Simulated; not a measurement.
# Simulated STM of Pt(110)-(2x1)-Fe surface alloy, part 2 of 3

Wanted: filled- and empty-state images of Pt(110)-(2x1)-Fe surface alloy.

Plane-wave DFT, LDA, built-in PAW (the session's first sound run).

So far, work function, upper face (eV): step 2 (relaxing the slab) 5.00.

## (3) Images and spectra

This step: plane-wave DFT, LDA, built-in PAW; Tersoff-Hamann images.

In the Tersoff-Hamann model the current follows the density of the states between the Fermi level and the bias, at the tip's place. That density is a faint tail, so the mesh is dense, empty bands are added and converged tightly, and narrow windows give the spectrum.

The input, input.yaml:

```yaml
crystal:
  lattice:
    - [3.92, 0.0, 0.0]
    - [0.0, 5.5437171645, 0.0]
    - [0.0, 0.0, 22.8437171645]
  atoms:
    - { symbol: Pt, position: [0.0, 0.0, 0.3720935581] }
    - { symbol: Pt, position: [0.0, 0.5, 0.3720935581] }
    - { symbol: Pt, position: [0.5, 0.25, 0.4327636006] }
    - { symbol: Pt, position: [0.5, 0.75, 0.4327636006] }
    - { symbol: Pt, position: [0.0, 0.0, 0.4884225] }
    - { symbol: Pt, position: [0.0, 0.5, 0.4916984573] }
    - { symbol: Pt, position: [0.5, 0.2575426294, 0.558712971] }
    - { symbol: Pt, position: [0.5, 0.7424573706, 0.558712971] }
    - { symbol: Pt, position: [0.0, 0.0, 0.602637163] }
    - { symbol: Fe, position: [0.0, 0.5, 0.5993079745], spin: 3.0 }
magnetization:
  spin_polarized: true
kpoints:
  mp_grid: { grid: [16, 12, 1] }
hamiltonian:
  xc: lda
scf:
  occupations: { method: fermi_dirac, width: 0.05 }
  convergence: { dr2_threshold: 1.0e-09 }
  n_extra_bands: 22
efield:
  axis: 3
  dipole_correction: true
  ramp_position: 0.97
  ramp_width: 0.06
output:
  band_densities:
    - { e_range: [-0.3, 0] }
    - { e_range: [-1.0, 0] }
    - { e_range: [-2.0, 0] }
    - { e_range: [0, 0.3] }
    - { e_range: [0, 1.0] }
    - { e_range: [0, 2.0] }
    - { e_range: [-2.0, -1.8] }
    - { e_range: [-1.8, -1.6] }
    - { e_range: [-1.6, -1.4] }
    - { e_range: [-1.4, -1.2] }
    - { e_range: [-1.2, -1.0] }
    - { e_range: [-1.0, -0.8] }
    - { e_range: [-0.8, -0.6] }
    - { e_range: [-0.6, -0.4] }
    - { e_range: [-0.4, -0.2] }
    - { e_range: [-0.2, 0.0] }
    - { e_range: [0.0, 0.2] }
    - { e_range: [0.2, 0.4] }
    - { e_range: [0.4, 0.6] }
    - { e_range: [0.6, 0.8] }
    - { e_range: [0.8, 1.0] }
    - { e_range: [1.0, 1.2] }
    - { e_range: [1.2, 1.4] }
    - { e_range: [1.4, 1.6] }
    - { e_range: [1.6, 1.8] }
    - { e_range: [1.8, 2.0] }
  band_residual_tolerance: 0.0001
  dos: { projected: true, e_range: [-5, 4] }
  write_potential: true
  write_density: true
  volumetric_format: npy
```

Started as:

```sh
> dft run input.yaml --threads 4 --pin off --max-ram 6144MiB --backend cpu --events-out ev --progress --plain --runs-dir out
```

Numbers of over 12 decimals in the logs are rounded to 6 here.

The log of the run:

```text
[...]
Crystal: 10 atoms, lattice volume = 496.425 Å³
Basis set: ecut = 420 eV, 9743 PW (Γ)
Bands: 111, of which v1, the nominal top of the filled ones, is band 89 counted from 1 (88 counted from 0)
Symmetry: 4 space group operations
k-points: 63 of 192
[...]
Starting moments: Σ|m| = 3 μB on 1 of 10 sites
[...]
SCF iter   1: F=—  HF=-114622.055881 eV  |F-HF|=—  |Δ(HF+E_count)|=         —  Δρ=3.04e-2 (↑2.75e-2 ↓3.04e-2)  dr2=1.78e1  dr2_m=4.03e-1  M=3.952 μB ∫|m|=4.076 μB  β_m=0.95  ethr=3.10e-3  p=-0.000 e·Å  D=-1.87e-6 V/Å  ΔV_dip=0.00 eV  dr2_dipole=1.60e-1  V_vac-E_F(+/−)=5.05/5.05 eV  ⟨swp⟩=7.8  Hψ=60754  notcnv=0  defer=325
[...]
SCF iter  20: F=-114618.502473 eV  HF=-114618.502473 eV  |F-HF|=0.00e0  |Δ(HF+E_count)|=   4.20e-8  Δρ=8.52e-8 (↑8.52e-8 ↓7.34e-8)  dr2=1.32e-10  dr2_m=6.39e-12  M=4.655 μB ∫|m|=4.780 μB  ethr=1.00e-12  p=0.072 e·Å  D=2.61e-2 V/Å  ΔV_dip=-0.60 eV  dr2_dipole=4.18e-14  V_vac-E_F(+/−)=4.96/5.56 eV  ⟨swp⟩=6.0  Hψ=41071  notcnv=0
SCF 1 converged in 20 iterations: F = -114618.502473 eV  dr2 = 1.32e-10
[...]
WARN: The input density's exchange-correlation potential varies sharply where the density is thin. Do not read a vacuum level from v_tot or v_xc, or from such a field of the output density. On a cell that repeats whose density bears no net charge and no dipole along the vacuum's axis use v_es (v_loc + v_h of the components); under efield.dipole_correction with no amplitude use v_es + v_field, which holds any external [...]
SCF converged after 20 iterations
Magnetization: 4.6549 μB (91.3275 up, 86.6725 down)
Absolute magnetization: 4.7813 μB (∫|ρ↑−ρ↓|, with the PAW one-centre terms)
[...]
Per-site moments (μB) at R_I (Å): [(0.064368, 1.096171), (0.043473, 1.127041), (0.054246, 1.120528), (0.054246, 1.120528), (0.083863, 1.076249), (0.222768, 1.014008), (0.256441, 1.052336), (0.256441, 1.052336), (0.232724, 1.076249), (3.157791, 1.014008)]
Free energy (F): -114618.502473 eV
[...]
Internal energy: -114618.371002 eV  (E = F + TS)
E sigma→0 (E₀):  -114618.436737 eV
Entropy (-TS):   -0.131472 eV (-13.147 meV/atom)
Fermi energy:    3.022578 eV
Dipole field:    D = 0.026140 V/Å  (p = 0.071713 e·Å, saw-weighted, corrected)
Work function:   Φ+ = 4.9610 eV   Φ− = 5.5582 eV
[...]
--- Band table (eV; the first three rows and the last of 126) ---
  k-point 0 ↑: bands = [... 85 lower, 2.5955, 2.7726, 2.8793, 2.8929, 2.9964, 3.0504, 3.3677, 3.5213, ... 18 higher]
  k-point 1 ↑: bands = [... 85 lower, 2.5752, 2.7484, 2.8777, 2.9586, 2.9832, 3.0071, 3.3030, 3.4778, ... 18 higher]
  k-point 2 ↑: bands = [... 85 lower, 2.4991, 2.6469, 2.8563, 2.8979, 3.0217, 3.0547, 3.1122, 3.3353, ... 18 higher]
  k-point 62 ↓: bands = [... 85 lower, 2.5828, 2.6981, 2.9381, 3.0677, 3.4880, 3.5055, 3.6513, 3.7824, ... 18 higher]
--- Band densities, each state counted as filled ---
  window                                       electrons  max residual (eV)  cut levels
  e_range: [-0.3, 0]                 2.442708 + 1.968750             1.9e-6           0
  e_range: [-1, 0]                   8.505208 + 7.145833             2.4e-6           0
  e_range: [-2, 0]                 16.281250 + 15.244792             2.7e-6           0
  e_range: [0, 0.3]                  1.968750 + 2.255208             7.3e-6           0
  e_range: [0, 1]                    3.244792 + 7.145833             4.2e-5           0
  e_range: [0, 2]                    4.796875 + 9.072917             4.8e-5           0
  e_range: [-2, -1.8]                1.500000 + 1.546875             2.5e-6           0
  e_range: [-1.8, -1.6]              1.588542 + 1.411458             2.7e-6           0
  e_range: [-1.6, -1.4]              1.796875 + 2.125000             2.6e-6           0
  e_range: [-1.4, -1.2]              1.630208 + 1.567708             2.2e-6           0
  e_range: [-1.2, -1]                1.260417 + 1.447917             2.7e-6           0
  e_range: [-1, -0.8]                1.583333 + 1.489583             2.4e-6           0
  e_range: [-0.8, -0.6]              1.890625 + 1.421875             2.2e-6           0
  e_range: [-0.6, -0.4]              1.880208 + 1.593750             2.3e-6           0
  e_range: [-0.4, -0.2]              1.369792 + 1.307292             2.0e-6           0
  e_range: [-0.2, 0]                 1.781250 + 1.333333             1.9e-6           0
  e_range: [0, 0.2]                  1.609375 + 1.640625             5.6e-6           0
  e_range: [0.2, 0.4]                0.588542 + 1.354167             7.3e-6           0
  e_range: [0.4, 0.6]                0.432292 + 1.468750             3.6e-5           0
  e_range: [0.6, 0.8]                0.265625 + 1.875000             4.2e-5           0
  e_range: [0.8, 1]                  0.348958 + 0.807292             3.6e-5           0
  e_range: [1, 1.2]                  0.302083 + 0.640625             4.6e-5           0
  e_range: [1.2, 1.4]                0.270833 + 0.250000             4.3e-5           0
  e_range: [1.4, 1.6]                0.281250 + 0.364583             3.6e-5           0
  e_range: [1.6, 1.8]                0.281250 + 0.208333             3.5e-5           0
  e_range: [1.8, 2]                  0.416667 + 0.463542             4.8e-5           0
```

Run time: 8.6 min. Hardware: 4 threads of Arm Neoverse V1, shared host; peak memory 4.3 GiB; 34 min of CPU time.

Reading the cycles: dr2 is the Hartree energy of the density residual (eV), the measure of convergence; HF is the Harris–Foulkes estimate of the energy, which meets the free energy F at convergence.

Numbers from this step:

| Quantity | Value |
| --- | --- |
| energy at zero smearing | -114618.4367 eV |
| total moment | 4.655 μB |
| work function, upper face | 4.961 eV |
| work function, lower face | 5.558 eV |
| dipole along the normal | 0.07171 e·Å |
| decay constant at -0.3 V | 1.201 Å⁻¹ |
| decay constant at -1 V | 1.247 Å⁻¹ |
| decay constant at -2 V | 1.301 Å⁻¹ |
| decay constant at +0.3 V | 1.156 Å⁻¹ |
| decay constant at +1 V | 1.150 Å⁻¹ |
| decay constant at +2 V | 1.043 Å⁻¹ |
| step between the vacuum levels | -0.5971 eV |

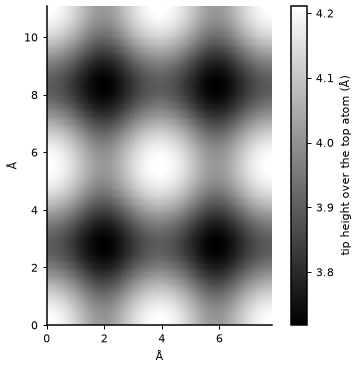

Tip height over the top atom over a1 and a2. Constant current at the density 2.244e-05 e/Å^3, sample bias +0.3 V. The cell is repeated, with its origin at the lower left corner.

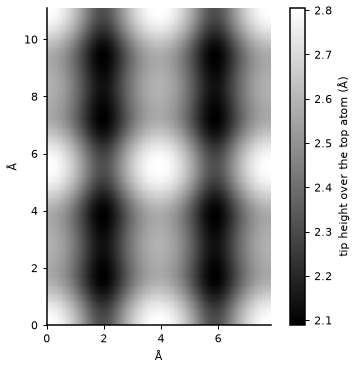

Tip height over the top atom over a1 and a2. Constant current at the density 1.202e-03 e/Å^3, sample bias +1 V, tip polarisation 0.4 along the up spin. The cell is repeated, with its origin at the lower left corner.

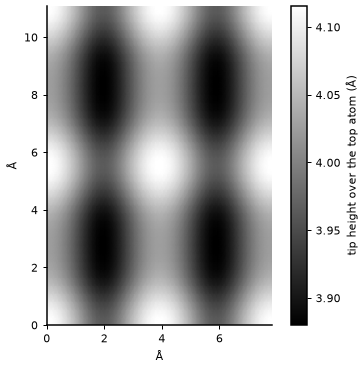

Tip height over the top atom over a1 and a2. Constant current at the density 1.029e-04 e/Å^3, sample bias +2 V, tip polarisation 0.4 along the up spin. The cell is repeated, with its origin at the lower left corner.

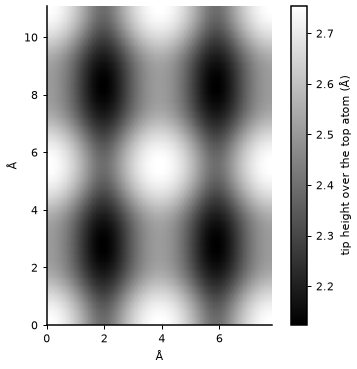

Tip height over the top atom over a1 and a2. Constant current at the density 1.071e-03 e/Å^3, sample bias -2 V. The cell is repeated, with its origin at the lower left corner.

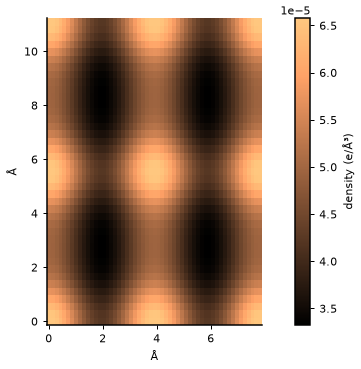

Density over a1 and a2. Constant height 4 Å over the top atom, sample bias +1 V. The cell is repeated, with its origin at the lower left corner.

Table of local density of states 4 A over the top atom by energy, zero at the Fermi level; values in e/(Å³ eV):

| energy (eV) | mean over the cell | over Fe (atom 10) | over Pt (atom 9) |
| --- | --- | --- | --- |
| -1.90 | 5.8e-6 | 6.7e-6 | 6.7e-6 |
| -1.70 | 6.6e-6 | 7.0e-6 | 9.0e-6 |
| -1.50 | 1.3e-5 | 7.7e-6 | 2.2e-5 |
| -1.30 | 1.1e-5 | 1.0e-5 | 1.6e-5 |
| -1.10 | 8.8e-6 | 1.1e-5 | 1.2e-5 |
| -0.90 | 8.3e-6 | 9.2e-6 | 1.2e-5 |
| -0.70 | 8.1e-6 | 8.1e-6 | 9.7e-6 |
| -0.50 | 7.7e-6 | 8.6e-6 | 8.6e-6 |
| -0.30 | 6.2e-6 | 6.4e-6 | 9.8e-6 |
| -0.10 | 3.2e-5 | 2.9e-5 | 5.5e-5 |
| 0.10 | 7.7e-5 | 6.1e-5 | 1.4e-4 |
| 0.30 | 5.3e-5 | 4.2e-5 | 8.7e-5 |
| 0.50 | 2.3e-5 | 2.4e-5 | 3.0e-5 |
| 0.70 | 4.7e-5 | 7.9e-5 | 4.0e-5 |
| 0.90 | 3.2e-5 | 4.1e-5 | 4.1e-5 |
| 1.10 | 2.7e-5 | 3.2e-5 | 3.6e-5 |
| 1.30 | 1.4e-5 | 2.0e-5 | 1.3e-5 |
| 1.50 | 2.5e-5 | 2.7e-5 | 3.5e-5 |
| 1.70 | 3.4e-5 | 3.7e-5 | 3.9e-5 |
| 1.90 | 1.9e-4 | 2.1e-4 | 2.2e-4 |

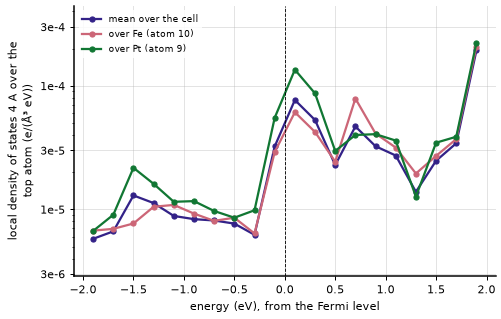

Local density of states 4 A over the top atom, plotted against energy.

Spin polarisation of the vacuum states at 4 A against energy, zero at the Fermi level:

| energy (eV) | mean over the cell | over Fe (atom 10) | over Pt (atom 9) |
| --- | --- | --- | --- |
| -1.90 | -0.123 | -0.00161 | -0.235 |
| -1.70 | 0.100 | 0.238 | 0.0493 |
| -1.50 | -0.183 | 0.0127 | -0.199 |
| -1.30 | 0.463 | 0.599 | 0.454 |
| -1.10 | -0.127 | -0.0137 | -0.0633 |
| -0.90 | 0.119 | 0.271 | 0.235 |
| -0.70 | 0.283 | 0.323 | 0.256 |
| -0.50 | 0.405 | 0.507 | 0.398 |
| -0.30 | 0.295 | 0.594 | 0.288 |
| -0.10 | 0.685 | 0.824 | 0.551 |
| 0.10 | -0.170 | -0.110 | -0.210 |
| 0.30 | -0.341 | -0.209 | -0.398 |
| 0.50 | 0.212 | -0.0846 | 0.454 |
| 0.70 | -0.820 | -0.903 | -0.700 |
| 0.90 | -0.110 | -0.314 | 0.0204 |
| 1.10 | -0.175 | -0.423 | 0.0239 |
| 1.30 | -0.0313 | -0.206 | 0.205 |
| 1.50 | -0.0745 | -0.283 | 0.132 |
| 1.70 | 0.717 | 0.800 | 0.572 |
| 1.90 | 0.122 | 0.151 | 0.130 |

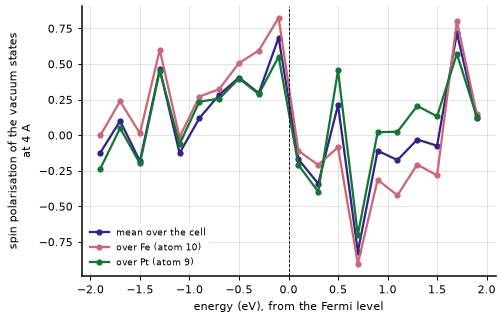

Spin polarisation of the vacuum states at 4 A, plotted against energy.

States from -0.3 to 0 eV. Planar mean of the window's density against height over the top atom:

| height over the top atom (Å) | planar mean of the window's density (e/Å³) |
| --- | --- |
| 1.50 | 0.00217 |
| 1.75 | 0.00131 |
| 2.00 | 7.6e-4 |
| 2.25 | 4.4e-4 |
| 2.50 | 2.5e-4 |
| 2.75 | 1.4e-4 |
| 3.00 | 7.7e-5 |
| 3.25 | 4.3e-5 |
| 3.50 | 2.4e-5 |
| 3.75 | 1.3e-5 |
| 4.00 | 7.1e-6 |
| 4.25 | 3.9e-6 |
| 4.50 | 2.1e-6 |
| 4.75 | 1.2e-6 |
| 5.00 | 6.4e-7 |
| 5.25 | 3.5e-7 |
| 5.50 | 1.9e-7 |
| 5.75 | 1.0e-7 |
| 6.00 | 5.7e-8 |
| 6.25 | 3.1e-8 |
| 6.50 | 1.7e-8 |
| 6.75 | 9.5e-9 |
| 7.00 | 5.3e-9 |
| 7.25 | 2.9e-9 |

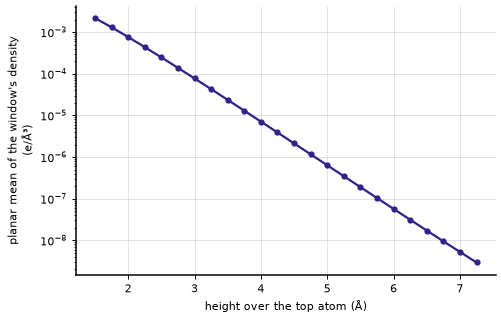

Planar mean of the window's density against height over the top atom.

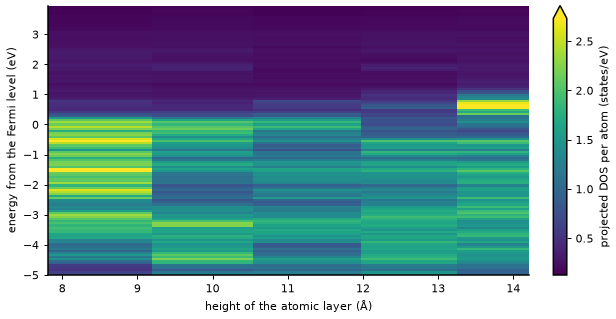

Projected DOS per atom over height of the atomic layer and energy from the Fermi level. Layers: Pt2 Pt2 Pt2 Pt2 FePt from below.

Site moment by atom:

| atom | site moment (μB) |
| --- | --- |
| Pt1 | 0.06 |
| Pt2 | 0.04 |
| Pt3 | 0.05 |
| Pt4 | 0.05 |
| Pt5 | 0.08 |
| Pt6 | 0.22 |
| Pt7 | 0.26 |
| Pt8 | 0.26 |
| Pt9 | 0.23 |
| Fe10 | 3.16 |

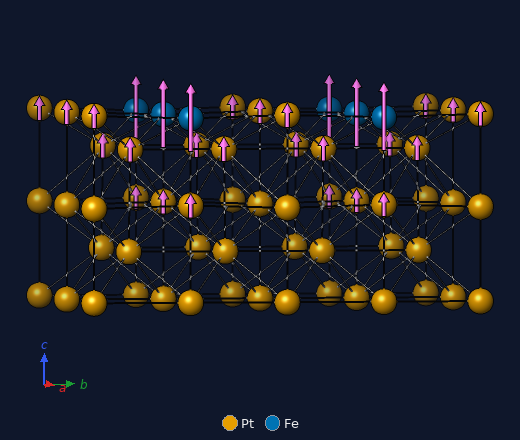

Site moment as arrows, the longest 3.16 μB. Up and down stand for the sign. Arrows give size and sign along the axis of quantisation, drawn up and down the page. Each arrow also spans its atom, so small moments look longer than they are. 2×2×1 cells are drawn. Some periodic images of atoms are drawn too.

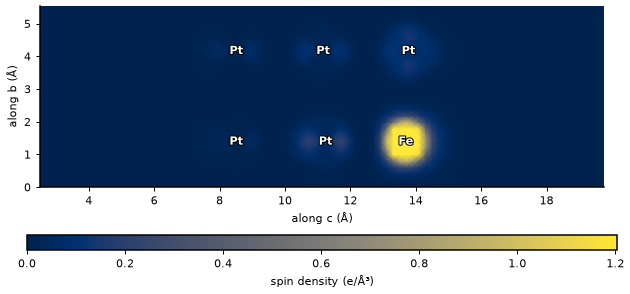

Spin density in the cb plane at fractional x = 0.000, with atoms of Pt and Fe within 0.2 Å of it. The map starts off the cell's origin, so that atoms lie inside it. The far vacuum is left out of the map.

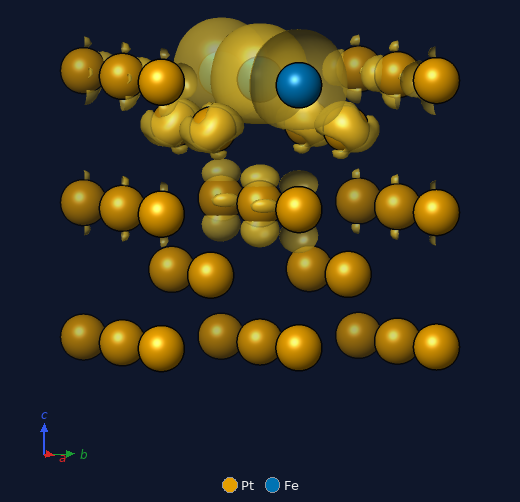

Surface of spin density = 0.088 e/Å³, which holds about 70 % of the integral of its size. 2×1×1 cells are drawn.

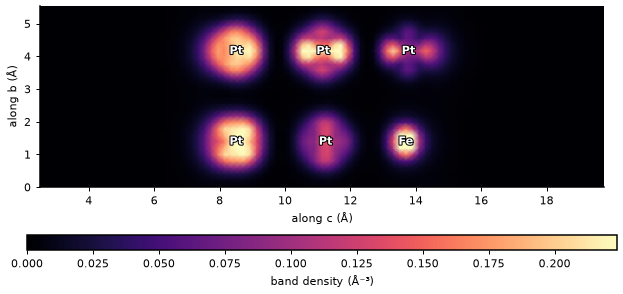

Band density in the cb plane at fractional x = 0.000, with atoms of Pt and Fe within 0.2 Å of it. The map starts off the cell's origin, so that atoms lie inside it. The far vacuum is left out of the map.

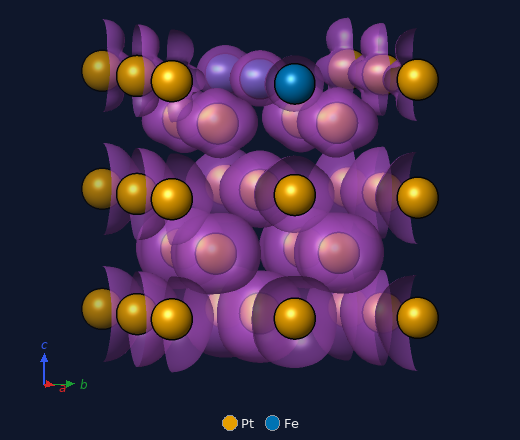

Surface of band density = 0.041 Å⁻³, which holds about 70 % of the integral of its size. 2×1×1 cells are drawn.

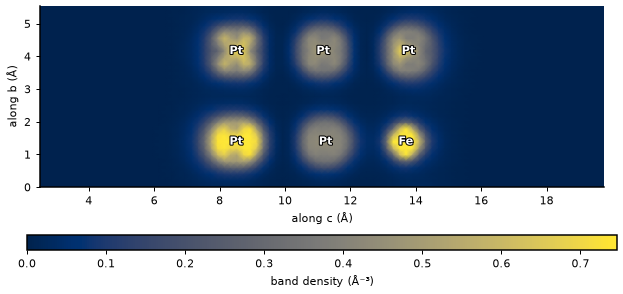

Band density in the cb plane at fractional x = 0.000, with atoms of Pt and Fe within 0.2 Å of it. The map starts off the cell's origin, so that atoms lie inside it. The far vacuum is left out of the map.

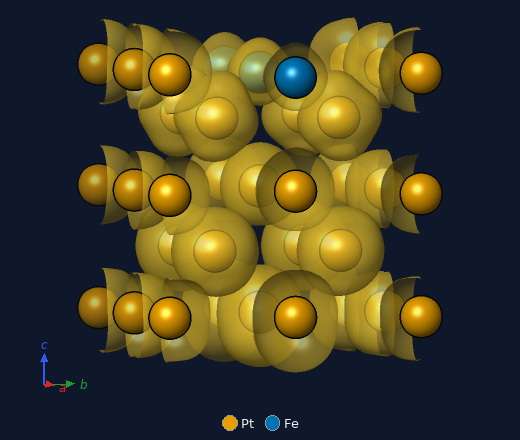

Surface of band density = 0.14 Å⁻³, which holds about 70 % of the integral of its size. 2×1×1 cells are drawn.

By hand: a state at energy E under a flat barrier decays with κ = 0.512 √(barrier in eV) Å⁻¹. For the window at +0.3 V the mean barrier is 4.96 − (+0.15) = 4.81 eV, so κ = 1.12 Å⁻¹ for states at the zone centre; the fit gives 1.16 Å⁻¹. It is larger, as for states with momentum along the surface, which decay faster.

Over the biases and setpoints the corrugation runs from 0.22 to 1.1 Å.

(Continued in part 3 of 3.)

[Logs are printed without paths, hosts, clocks, repeated set-up lines and the standing remarks that a program may print on its own settings, such as how far it seeks lower states.]

[Hosts, paths, dates, database ids (printed as entryN), source tags and the programs' standing remarks are cut or masked in the printed files.]
